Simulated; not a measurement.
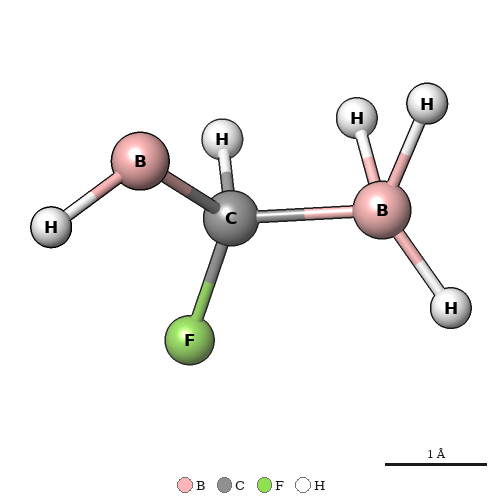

Starting geometry of the run.

Input file:

```yaml
crystal:
  periodic: [false, false, false]
  atoms:
    - {symbol: B, position_ang: [-0.749157, 0.915672, -0.583914]}
    - {symbol: C, position_ang: [-0.312095, -0.462101, -0.034213]}
    - {symbol: B, position_ang: [1.112540, -0.426883, 0.566297]}
    - {symbol: F, position_ang: [-0.574896, -1.540871, -0.868048]}
    - {symbol: H, position_ang: [-1.135190, 1.022168, -1.707401]}
    - {symbol: H, position_ang: [-0.694143, 1.860365, 0.143689]}
    - {symbol: H, position_ang: [-0.943714, -0.554324, 0.880368]}
    - {symbol: H, position_ang: [-1.180220, 0.812738, 0.477259]}
    - {symbol: H, position_ang: [1.943284, -1.197676, 0.194371]}
basis:
  gaussian: {orbitals: def2-SVP}
hamiltonian: {xc: pbe, dispersion: d4}
relax: {f_tol: 0.03, max_steps: 250}
```

Command:

```sh
dft run in.yaml --threads 2 --pin off --events-out ev --progress --plain --max-ram 4352MiB
```

Result (its end):

```
904 factors; their error is unknown
mean field -5175.69871905 eV, -190.2034197107 hartree, gradient 1.3e-5 eV, S^2 0.000000; 1 other end points of the search recorded, 0 dependent functions left out
the calculation of the forces begins
reference -5175.69874964 eV, -190.2034208347 hartree; 15, 15 occupied and 66, 66 virtual orbitals, 904 factors
Total energy: -5175.82562863 eV, -190.2080835517 hartree
Atom 0 at    -0.737212     0.751842    -0.419437 Å, force     0.010507     0.007840    -0.002320 eV/Å
Atom 1 at    -0.533848    -0.876523     0.223679 Å, force     0.011362    -0.016445    -0.000259 eV/Å
Atom 2 at     0.694449    -0.056336     0.131717 Å, force    -0.004564     0.001833     0.002006 eV/Å
Atom 3 at    -0.683622    -1.964048    -0.589981 Å, force    -0.004342     0.003755     0.000527 eV/Å
Atom 4 at    -0.324269     1.187825    -1.479597 Å, force    -0.004810    -0.000713    -0.000252 eV/Å
Atom 5 at     0.285097     1.157911     0.490907 Å, force    -0.000559     0.001391    -0.000265 eV/Å
Atom 6 at    -1.257792    -0.882979     1.055568 Å, force    -0.000066     0.002174    -0.000158 eV/Å
Atom 7 at    -1.769960     1.207968     0.013110 Å, force    -0.003872     0.001065    -0.001050 eV/Å
Atom 8 at     1.793565    -0.096572    -0.357558 Å, force    -0.003655    -0.000900     0.001771 eV/Å
Dipole moment:     0.032293     0.208383     0.238269 e Å
```

Timing: the calculation behind this (9 atoms in its input) needed 33 s (wall time) on 2 threads of Arm Neoverse V1. The host was shared, so the time is rough. The program was a development build.
